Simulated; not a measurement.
Pb32S33 (charge −1): geometry relaxation (part 1 of 3)

The run: geometry relaxation of Pb32S33 (defect cell, 65 atoms in the cell, total charge −1). Method and program: DFT, PBEsol, PAW, plane waves.

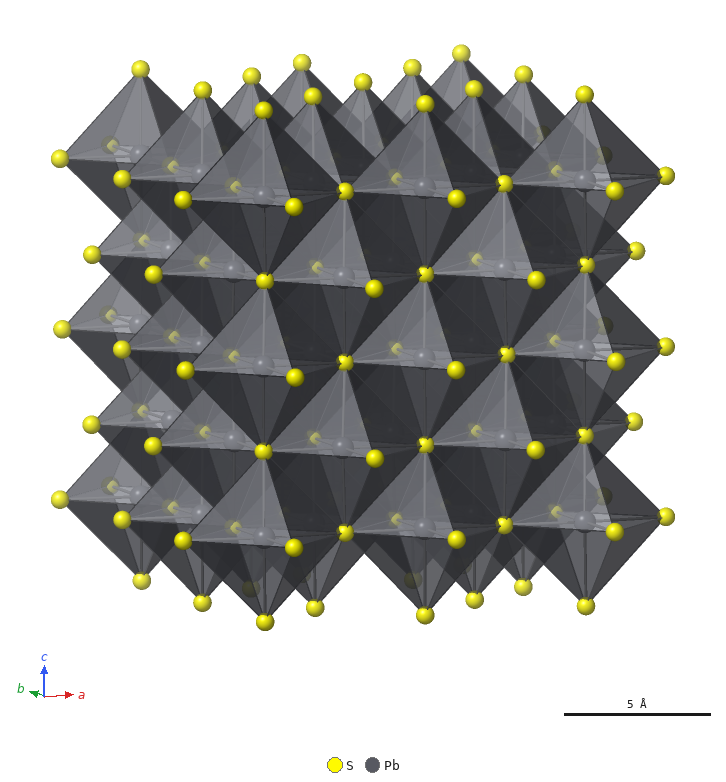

The input geometry (polyhedral view of the cell of the calculation, seen slightly off an axis; polyhedra are completed across the faces of the cell). An atom can appear more than once, as a periodic image.

Input file
```yaml
crystal:
  lattice:
    - [11.800000, 0.000000, 0.000000]
    - [0.000000, 11.800000, 0.000000]
    - [0.000000, 0.000000, 11.800000]
  atoms:
    - { symbol: S, position: [0.251225, 0.999081, 0.002095] }
    - { symbol: S, position: [0.251180, 0.000651, 0.500930] }
    - { symbol: S, position: [0.248012, 0.498766, 0.001631] }
    - { symbol: S, position: [0.250387, 0.498239, 0.501634], spin: 0.125 }
    - { symbol: S, position: [0.746978, 0.998160, 0.001411] }
    - { symbol: S, position: [0.753915, 0.997289, 0.501113] }
    - { symbol: S, position: [0.750748, 0.501804, 0.001859] }
    - { symbol: S, position: [0.749545, 0.501707, 0.501801], spin: 0.125 }
    - { symbol: S, position: [0.000008, 0.249667, 0.000015] }
    - { symbol: S, position: [0.995447, 0.252889, 0.501922] }
    - { symbol: S, position: [0.996061, 0.748291, 0.999533] }
    - { symbol: S, position: [0.000020, 0.748987, 0.498765] }
    - { symbol: S, position: [0.501175, 0.248486, 0.001283] }
    - { symbol: S, position: [0.502000, 0.249292, 0.501445], spin: 0.125 }
    - { symbol: S, position: [0.502129, 0.745729, 0.000360] }
    - { symbol: S, position: [0.502357, 0.751916, 0.497018], spin: 0.125 }
    - { symbol: S, position: [0.998304, 0.999821, 0.251635] }
    - { symbol: S, position: [0.001911, 0.998367, 0.752058] }
    - { symbol: S, position: [0.000279, 0.499294, 0.250290] }
    - { symbol: S, position: [0.999936, 0.501482, 0.747718] }
    - { symbol: S, position: [0.501809, 0.000137, 0.247007] }
    - { symbol: S, position: [0.501736, 0.000602, 0.748258] }
    - { symbol: S, position: [0.499838, 0.500282, 0.250585], spin: 0.125 }
    - { symbol: S, position: [0.501225, 0.503261, 0.746290], spin: 0.125 }
    - { symbol: S, position: [0.247829, 0.249981, 0.250800] }
    - { symbol: S, position: [0.254584, 0.249958, 0.751447] }
    - { symbol: S, position: [0.248103, 0.747454, 0.249826] }
    - { symbol: S, position: [0.247633, 0.751601, 0.747543] }
    - { symbol: S, position: [0.750207, 0.250754, 0.248937] }
    - { symbol: S, position: [0.750920, 0.247694, 0.752382] }
    - { symbol: S, position: [0.750088, 0.750574, 0.251131] }
    - { symbol: S, position: [0.752726, 0.751428, 0.749608] }
    - { symbol: S, position: [0.581716, 0.586049, 0.497216], spin: 0.125 }
    - { symbol: Pb, position: [0.000043, 0.002776, 0.998394] }
    - { symbol: Pb, position: [0.997579, 0.001509, 0.501453] }
    - { symbol: Pb, position: [0.998395, 0.501305, 0.002935] }
    - { symbol: Pb, position: [0.997971, 0.502281, 0.497638] }
    - { symbol: Pb, position: [0.499230, 0.999055, 0.002070] }
    - { symbol: Pb, position: [0.498306, 0.998790, 0.500486] }
    - { symbol: Pb, position: [0.503323, 0.501128, 0.996067] }
    - { symbol: Pb, position: [0.419028, 0.417949, 0.497443], spin: 0.125 }
    - { symbol: Pb, position: [0.249830, 0.247449, 0.998602] }
    - { symbol: Pb, position: [0.252520, 0.250718, 0.499890] }
    - { symbol: Pb, position: [0.246749, 0.749939, 0.001255] }
    - { symbol: Pb, position: [0.250847, 0.751853, 0.501383] }
    - { symbol: Pb, position: [0.750544, 0.251561, 0.000388] }
    - { symbol: Pb, position: [0.750489, 0.248601, 0.503664] }
    - { symbol: Pb, position: [0.748204, 0.749213, 0.002324] }
    - { symbol: Pb, position: [0.751440, 0.750355, 0.503898] }
    - { symbol: Pb, position: [0.245595, 0.003474, 0.250605] }
    - { symbol: Pb, position: [0.248063, 0.000080, 0.750006] }
    - { symbol: Pb, position: [0.250636, 0.502946, 0.251456] }
    - { symbol: Pb, position: [0.250422, 0.500308, 0.750684] }
    - { symbol: Pb, position: [0.752193, 0.002280, 0.250356] }
    - { symbol: Pb, position: [0.750304, 0.004175, 0.750200] }
    - { symbol: Pb, position: [0.747801, 0.498740, 0.250743] }
    - { symbol: Pb, position: [0.752483, 0.500730, 0.747799] }
    - { symbol: Pb, position: [0.002239, 0.249488, 0.252321] }
    - { symbol: Pb, position: [0.001724, 0.251306, 0.749012] }
    - { symbol: Pb, position: [0.000608, 0.747844, 0.250444] }
    - { symbol: Pb, position: [0.997766, 0.749674, 0.749666] }
    - { symbol: Pb, position: [0.497733, 0.249068, 0.251172] }
    - { symbol: Pb, position: [0.499344, 0.252875, 0.750047] }
    - { symbol: Pb, position: [0.501299, 0.750674, 0.247885] }
    - { symbol: Pb, position: [0.500196, 0.751020, 0.747270] }
  symmetry: { detect: false }
kpoints:
  mp_grid: { grid: [1, 1, 1], shift: [0.25, 0.25, 0.25] }
hamiltonian:
  xc: pbesol
total_charge: -1
magnetization:
  spin_polarized: true
scf:
  occupations: { method: fermi_dirac, width: 0.01 }
relax:
  f_tol: 0.03
  max_steps: 80
  escape_saddle: false
  adjacent_minimum: "off"
output:
  forces: true
  eigenvalues: true
  populations: true
  charged_corrections: { epsilon: 170 }
```

Machine: 1 × NVIDIA H100 80GB HBM3, 4 threads of AMD EPYC, 45 GiB of memory available, shared host.

Command:
```bash
dft run in.yaml --threads 4 --pin off --max-ram 42750MiB --runs-dir r --events-out ev --progress --plain --backend cuda --devices 0, --max-vram 37GiB
```

What the program printed
```
Pseudopotentials: kind: paw
Functional definition: PBEsol
  exchange = pbesol_x
  correlation = pbesol_c
Crystal: 65 atoms, lattice volume = 1643.032 Å³
Basis set: ecut = 420 eV, 31967 PW (Γ), exchange–correlation on 160×160×160 points (8 copies of the dense FFT grid, shifted against one another)
Bands: 389, of which v1, the nominal top of the filled ones, is band 324 counted from 1 (323 counted from 0)
Symmetry: 1 space group operations
k-points: 1
Non-local potential: S, projectors of the file, l = 0: 2, l = 1: 2, l = 2: 2
Non-local potential: Pb, projectors of the file, l = 0: 2, l = 1: 2, l = 2: 2, l = 3: 2
PAW form: soft (Blöchl's): semilocal exchange-correlation on the pseudo side does not see the compensation charge
PAW frozen core: S, regenerated for the run's functional, and the local potential with it (the file was generated under x = pbe(κ = 0.804, μ = 0.2195149727645171), c = pbe(β = 0.06672455060314922))
PAW frozen core: Pb, regenerated for the run's functional, and the local potential with it (the file was generated under x = pbe(κ = 0.804, μ = 0.2195149727645171), c = pbe(β = 0.06672455060314922))
PAW one-centre angular grid: S, 110 points (default); XC on 64 Gauss nodes
PAW one-centre angular grid: Pb, 590 points (default); XC on 64 Gauss nodes
Initial density: superposition of atomic densities (chi_scale 0.1, normalization cell)
Starting moments: Σ|m| = 1 μB on 8 of 65 sites
Initial wavefunctions: pseudopotential atomic-orbital guess
Functional: x = pbesol(κ = 0.804, μ = 0.12345679012345678), c = pbesol(β = 0.046)
SCF iter   1: F=—  HF=-405391.926591 eV  |F-HF|=—  |Δ(HF+E_count)|=         —  Δρ=1.80e-2 (↑1.74e-2 ↓1.80e-2)  dr2=4.68e1  dr2_m=2.16e-2  M=0.444 μB ∫|m|=0.496 μB  β_m=0.30  ethr=3.10e-3  ⟨swp⟩=8.5  Hψ=3855  notcnv=0  defer=47
preconditioner: auto → Kerker (q_TF=auto, 2.336 Å⁻¹)  [metal: Δε(μ)=0.019 eV  Ē_g=13.640 eV  σ=0.010 eV  W_gap=0.44  n_scr=364 (ndim 8)  ℏωp=23.3 eV  f_vac=0.000  D(μ)=40.16/eV (n_scr^D=250)]
spin=Collinear: Kerker preconditioning applied to the charge; magnetization (m = ρ↑ − ρ↓) channel mixes plain (no charge-response kernel on spin).
SCF iter   2: F=—  HF=-405384.610863 eV  |F-HF|=—  |Δ(HF+E_count)|=    7.32e0  Δρ=1.24e-2 (↑1.20e-2 ↓1.24e-2)  dr2=2.29e1  dr2_m=1.11e-2  M=0.497 μB ∫|m|=0.533 μB  β_m=0.30  ethr=3.10e-3  ⟨swp⟩=3.0  Hψ=922  notcnv=0  defer=111
SCF iter   3: F=—  HF=-405378.306821 eV  |F-HF|=—  |Δ(HF+E_count)|=    6.30e0  Δρ=4.56e-3 (↑4.56e-3 ↓4.48e-3)  dr2=1.12e0  dr2_m=6.03e-3  M=0.506 μB ∫|m|=0.524 μB  β_m=0.30  ethr=3.10e-3  ⟨swp⟩=4.0  Hψ=1008  notcnv=0  defer=111
SCF iter   4: F=—  HF=-405378.110966 eV  |F-HF|=—  |Δ(HF+E_count)|=   1.96e-1  Δρ=2.04e-3 (↑1.93e-3 ↓2.04e-3)  dr2=4.00e-1  dr2_m=3.12e-3  M=0.620 μB ∫|m|=0.632 μB  β_m=0.30  ethr=1.73e-4  ⟨swp⟩=5.0  Hψ=1186  notcnv=0  defer=104
SCF iter   5: F=—  HF=-405378.093888 eV  |F-HF|=—  |Δ(HF+E_count)|=   1.71e-2  Δρ=7.73e-4 (↑7.73e-4 ↓7.36e-4)  dr2=4.56e-2  dr2_m=1.80e-3  M=0.691 μB ∫|m|=0.702 μB  β_m=0.30  ethr=6.18e-5  ⟨swp⟩=6.0  Hψ=1622  notcnv=0  defer=104
SCF iter   6: F=—  HF=-405378.093014 eV  |F-HF|=—  |Δ(HF+E_count)|=   8.74e-4  Δρ=4.72e-4 (↑3.88e-4 ↓4.72e-4)  dr2=2.96e-2  dr2_m=1.11e-3  M=0.748 μB ∫|m|=0.759 μB  β_m=0.30  ethr=7.05e-6  ⟨swp⟩=3.0  Hψ=1369  notcnv=0  defer=104
Mixer restart at iter 6: flushing history
spin-set hold released at iteration 6 (site moments contracting): the magnetisation degrees of freedom join the quasi-Newton model from the next iteration; the mixer history was flushed
SCF iter   7: F=—  HF=-405378.093328 eV  |F-HF|=—  |Δ(HF+E_count)|=   3.14e-4  Δρ=3.45e-4 (↑2.92e-4 ↓3.45e-4)  dr2=1.97e-2  dr2_m=7.19e-4  M=0.798 μB ∫|m|=0.810 μB  β_m=0.65  ethr=4.58e-6  ⟨swp⟩=1.5  Hψ=677  notcnv=0  defer=104
SCF iter   8: F=—  HF=-405378.090679 eV  |F-HF|=—  |Δ(HF+E_count)|=   2.65e-3  Δρ=1.13e-4 (↑1.13e-4 ↓1.07e-4)  dr2=5.85e-3  dr2_m=7.16e-5  M=0.931 μB ∫|m|=0.956 μB  β_m=0.82  ethr=3.04e-6  ⟨swp⟩=3.0  Hψ=1117  notcnv=0  defer=104
SCF iter   9: F=—  HF=-405378.090293 eV  |F-HF|=—  |Δ(HF+E_count)|=   3.86e-4  Δρ=6.34e-5 (↑6.34e-5 ↓5.87e-5)  dr2=6.98e-4  dr2_m=3.30e-5  M=0.975 μB ∫|m|=1.023 μB  β_m=0.91  ethr=9.04e-7  ⟨swp⟩=4.0  Hψ=1383  notcnv=0  defer=104
SCF iter  10: F=—  HF=-405378.090309 eV  |F-HF|=—  |Δ(HF+E_count)|=   1.59e-5  Δρ=2.54e-5 (↑2.54e-5 ↓1.99e-5)  dr2=1.51e-4  dr2_m=3.42e-6  M=0.966 μB ∫|m|=1.010 μB  β_m=0.96  ethr=1.08e-7  ⟨swp⟩=3.0  Hψ=1322  notcnv=0  defer=104
SCF iter  11: F=—  HF=-405378.090301 eV  |F-HF|=—  |Δ(HF+E_count)|=   7.83e-6  Δρ=1.24e-5 (↑1.24e-5 ↓9.83e-6)  dr2=3.49e-5  dr2_m=4.83e-7  M=0.964 μB ∫|m|=1.006 μB  β_m=0.98  ethr=2.34e-8  ⟨swp⟩=3.0  Hψ=1330  notcnv=0  defer=104
SCF iter  12: F=-405378.090291 eV  HF=-405378.090298 eV  |F-HF|=7.46e-6  |Δ(HF+E_count)|=   3.13e-6  Δρ=6.94e-6 (↑6.94e-6 ↓5.24e-6)  dr2=9.29e-6  dr2_m=9.68e-8  M=0.964 μB ∫|m|=1.005 μB  ethr=3.48e-9  ⟨swp⟩=16.5  Hψ=5013  notcnv=0
SCF 1 converged in 12 iterations: F = -405378.090291 eV  dr2 = 9.29e-6
  greatest PAW one-centre occupation: 0.982 electrons in one spin orbital (limit 2), on the Pb atom at site 39 (counted from 0), in its partial waves of l = 2
relax step   1: F+E_penalty+E_count = -405378.09029082 eV  Δ(F+E_penalty+E_count) = +0.000e0 eV  max|allowed force component| = 6.726e0 eV/Å  Δτ_max = 0.0000 Å  (12 SCF iters, dr2 threshold 2.25e-5 eV, accepted)
Initial density: handed on by an earlier stage of this run
Starting moments: Σ|m| = 1 μB on 8 of 65 sites; this step starts from the density that it was given
Initial wavefunctions: those handed on with the density
iter 1 solved again at ethr=4.87e-5 eV; its pass at ethr=3.10e-3 eV (dr2=3.15e-1 eV) is discarded
SCF iter   1: F=—  HF=-405381.569320 eV  |F-HF|=—  |Δ(HF+E_count)|=         —  Δρ=1.55e-3 (↑1.42e-3 ↓1.55e-3)  dr2=3.13e-1  dr2_m=2.41e-3  M=0.795 μB ∫|m|=0.842 μB  β_m=0.30  ethr=4.87e-5  ⟨swp⟩=2.5  Hψ=3314  notcnv=0  defer=104
preconditioner: auto → Resta (q_TF=auto, 2.336 Å⁻¹)  ε∞=3.8  [insulator: Δε(μ)=0.034 eV  Ē_g=13.912 eV  σ=0.010 eV  W_gap=0.68  n_scr=364 (ndim 8)  ℏωp=23.3 eV  f_vac=0.000  D(μ)=35.83/eV (n_scr^D=202)  ε∞_Penn≈3.8]
spin=Collinear: Resta preconditioning applied to the charge; magnetization (m = ρ↑ − ρ↓) channel mixes plain (no charge-response kernel on spin).
SCF iter   2: F=—  HF=-405381.525893 eV  |F-HF|=—  |Δ(HF+E_count)|=   4.34e-2  Δρ=1.02e-3 (↑9.30e-4 ↓1.02e-3)  dr2=9.29e-2  dr2_m=1.20e-3  M=0.813 μB ∫|m|=0.852 μB  β_m=0.49  ethr=4.84e-5  ⟨swp⟩=3.5  Hψ=904  notcnv=0  defer=104
SCF iter   3: F=—  HF=-405381.508210 eV  |F-HF|=—  |Δ(HF+E_count)|=   1.77e-2  Δρ=3.35e-4 (↑3.35e-4 ↓3.26e-4)  dr2=6.37e-3  dr2_m=1.87e-4  M=0.803 μB ∫|m|=0.837 μB  β_m=0.59  ethr=1.44e-5  ⟨swp⟩=4.0  Hψ=1476  notcnv=0  defer=104
SCF iter   4: F=—  HF=-405381.508151 eV  |F-HF|=—  |Δ(HF+E_count)|=   5.88e-5  Δρ=1.06e-4 (↑1.06e-4 ↓9.13e-5)  dr2=6.76e-4  dr2_m=2.08e-5  M=0.788 μB ∫|m|=0.821 μB  β_m=0.69  ethr=9.85e-7  ⟨swp⟩=2.0  Hψ=1336  notcnv=0  defer=104
SCF iter   5: F=—  HF=-405381.508237 eV  |F-HF|=—  |Δ(HF+E_count)|=   8.62e-5  Δρ=3.99e-5 (↑3.99e-5 ↓2.82e-5)  dr2=1.71e-4  dr2_m=4.28e-6  M=0.771 μB ∫|m|=0.804 μB  β_m=0.69  ethr=1.05e-7  ⟨swp⟩=2.5  Hψ=1326  notcnv=0  defer=104
relax step   2: F+E_penalty+E_count = -405381.50824397 eV  Δ(F+E_penalty+E_count) = -3.418e0 eV  max|allowed force component| = 2.532e0 eV/Å  Δτ_max = 0.1949 Å  (7 SCF iters, dr2 threshold 1.00e-4 eV, accepted)
preconditioner: auto → Resta (q_TF=auto, 2.336 Å⁻¹)  ε∞=3.8  [insulator: Δε(μ)=0.024 eV  Ē_g=13.912 eV  σ=0.010 eV  W_gap=0.53  n_scr=364 (ndim 8)  ℏωp=23.3 eV  f_vac=0.000  D(μ)=36.04/eV (n_scr^D=202)  ε∞_Penn≈3.8]
spin=Collinear: Resta preconditioning applied to the charge; magnetization (m = ρ↑ − ρ↓) channel mixes plain (no charge-response kernel on spin).
relax step   3: F+E_penalty+E_count = -405382.90819606 eV  Δ(F+E_penalty+E_count) = -1.400e0 eV  max|allowed force component| = 7.303e-1 eV/Å  Δτ_max = 0.1988 Å  (10 SCF iters, dr2 threshold 1.00e-4 eV, accepted)
preconditioner: auto → Kerker (q_TF=auto, 2.336 Å⁻¹)  [metal: Δε(μ)=0.005 eV  Ē_g=13.913 eV  σ=0.010 eV  W_gap=0.12  n_scr=364 (ndim 8)  ℏωp=23.3 eV  f_vac=0.000  D(μ)=49.28/eV (n_scr^D=364)]
spin=Collinear: Kerker preconditioning applied to the charge; magnetization (m = ρ↑ − ρ↓) channel mixes plain (no charge-response kernel on spin).
the starting moments were not kept: the SCF closed with an absolute magnetisation of 8.0e-2 μB, where they sum to 1 μB in size (8 sites). That is at most 0.1 of that sum. Measured as dr2_m measures the in/out step, that magnetisation stands 2.1e-5 eV from none, at or under the dr2_threshold of 4.4e-5 eV: it is no larger than a step whose dr2_m would equal this threshold.
relax step   4: F+E_penalty+E_count = -405383.22472705 eV  Δ(F+E_penalty+E_count) = -3.165e-1 eV  max|allowed force component| = 6.048e-1 eV/Å  Δτ_max = 0.2000 Å  (6 SCF iters, dr2 threshold 4.43e-5 eV, accepted)
preconditioner: auto → Kerker (q_TF=auto, 2.336 Å⁻¹)  [metal: Δε(μ)=0.003 eV  Ē_g=13.914 eV  σ=0.010 eV  W_gap=0.07  n_scr=364 (ndim 8)  ℏωp=23.3 eV  f_vac=0.000  D(μ)=49.73/eV (n_scr^D=364)]
spin=Collinear: Kerker preconditioning applied to the charge; magnetization (m = ρ↑ − ρ↓) channel mixes plain (no charge-response kernel on spin).
the starting moments were not kept: the SCF closed with an absolute magnetisation of 4.1e-2 μB, where they sum to 1 μB in size (8 sites). That is at most 0.1 of that sum. Measured as dr2_m measures the in/out step, that magnetisation stands 5.5e-6 eV from none, at or under the dr2_threshold of 3.0e-5 eV: it is no larger than a step whose dr2_m would equal this threshold.
```

Cost: the PBEsol relaxation behind this (65 atoms in its input) took 22 s (wall time) on one NVIDIA H100 GPU, with 4 threads of AMD EPYC 7R13. The machine was shared, and the program was a development build.
